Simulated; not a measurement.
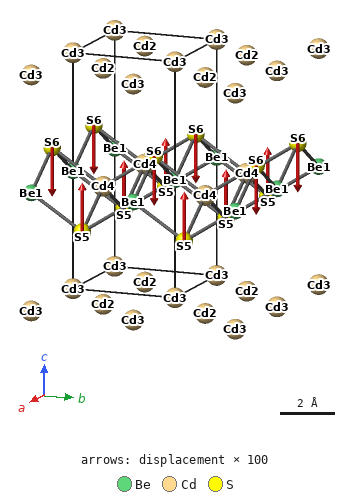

This is a relaxation of solid BeCd3S2 (a generated structure, set up in P-4m2). The starting structure is drawn; red arrows show the displacements (the part carried along by the change of the cell is left out), 100 times their true length.

A ball-and-stick model of the cell of the calculation, repeated 2 × 2 × 1 with one cell outlined, seen slightly off an axis.

Theory: DFT PBE, scalar-relativistic, plane waves, PAW.

Input file:
```yaml
crystal:
  lattice:
    - [4.1558653985, 0.0, 0.0]
    - [0.0, 4.1558653985, 0.0]
    - [0.0, 0.0, 9.1220988674]
  atoms:
    - { symbol: Be, position: [0.0, 0.0, 0.5] }
    - { symbol: Cd, position: [0.5, 0.5, 0.0] }
    - { symbol: Cd, position: [0.0, 0.0, 0.0] }
    - { symbol: Cd, position: [0.5, 0.5, 0.5] }
    - { symbol: S, position: [0.0, 0.5, 0.3545693113] }
    - { symbol: S, position: [0.5, 0.0, 0.6454306887] }
basis:
  ecutwfc: 420
kpoints:
  mp_grid: { grid: [10, 10, 4] }
hamiltonian:
  xc: pbe
scf:
  occupations: { method: gaussian, width: 0.1 }
output:
  forces: true
  stress: true
  eigenvalues: true
  write_density: true
  write_potential: true
  elf: true
  volumetric_format: npy
relax:
  adjacent_minimum: "off"
  f_tol: 0.01
  max_steps: 80
  cell: { stress_tol: 0.05 }
```

Run as
```bash
dft run input.yaml --threads 1 --pin off --max-ram 2560MiB --backend cpu --events-out ev --progress --plain --runs-dir out
```

Q: Atoms of which element are displaced furthest, and by how much?

A: Sulfur: up to 0.019 Å, against 0.000 Å for beryllium.

Q: What happened in the run?

A: The largest moves relative to the cell, 0.019 Å, are those of S5 and S6. S6 goes along −c. Be and Cd stay in place. The drawn cell changes as follows: a = b 4.156 → 4.114 Å (−1.0 %), c 9.122 → 9.442 Å (+3.5 %); the volume changes by +1.4 %. The space group stays P-4m2 (No. 115). The energy falls by 2.0 meV per atom in 3 accepted moves (4 points after the start). Largest force component: 0.017 eV/Å at the start, 0.0074 eV/Å at the end. The pressure goes from −0.23 to −0.03 GPa. At 1 point the geometry stayed and the basis and grid were re-selected for the new cell (energy shift of 0.1 meV per atom at most each time).

Limits of the set-up: without a dispersion correction the spacing of layers or molecules that only dispersion holds together is unreliable.

Timing: the PBE cell relaxation behind this (6 atoms in its input) took 4.5 min (wall time) on one thread of Arm Neoverse V1, with a peak memory of 0.58 GiB. The host was shared, so the time is rough. The program was a development build.
